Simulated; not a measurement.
```sh
dft run in.yaml --threads 4 --pin off --events-out ev --progress --plain --max-ram 9574MiB
```

```yaml
crystal:
  periodic: [false, false, false]
  atoms:
    - {symbol: Al, position_ang: [-0.039636, 0.770437, -0.049853]}
    - {symbol: Si, position_ang: [1.995219, -0.443634, 0.569564]}
    - {symbol: C, position_ang: [-1.337411, 0.315399, -1.420822]}
    - {symbol: Cl, position_ang: [-0.397674, 2.528416, 1.064351]}
    - {symbol: H, position_ang: [3.191705, 0.436675, 0.449487]}
    - {symbol: H, position_ang: [1.917133, -0.906318, 1.984439]}
    - {symbol: H, position_ang: [2.222376, -1.641793, -0.287551]}
    - {symbol: H, position_ang: [-2.344371, 0.263839, -0.995141]}
    - {symbol: H, position_ang: [-1.361570, 1.092077, -2.192359]}
    - {symbol: H, position_ang: [-1.119342, -0.638520, -1.906421]}
basis:
  gaussian: {orbitals: def2-TZVPP}
hamiltonian: {xc: {name: BHLYP}, dispersion: d4}
```

Describe the molecule in this file.

The molecule is CH₆AlClSi. Coordination: 1 Al trigonal planar; 1 Si tetrahedral; 1 C tetrahedral.

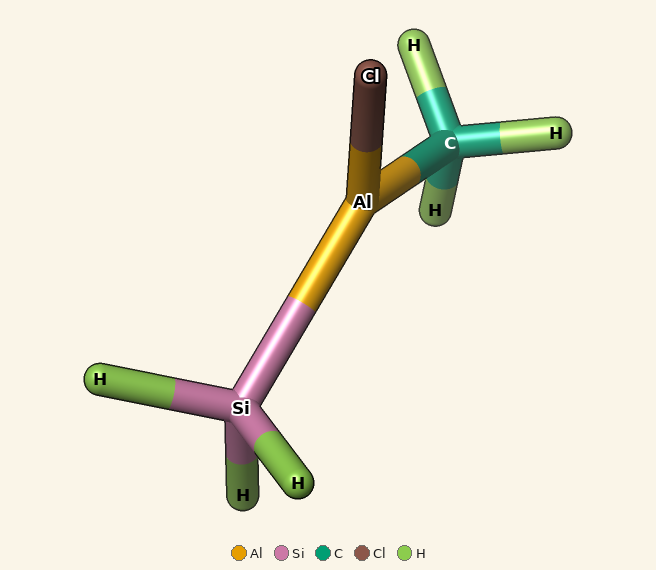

Run time: the BHLYP-D4/def2-TZVPP run behind this (10 atoms in its input) needed 2.4 s of wall time on 4 threads of Arm Neoverse V2. The host was shared, so the time is rough. The program was a development build.
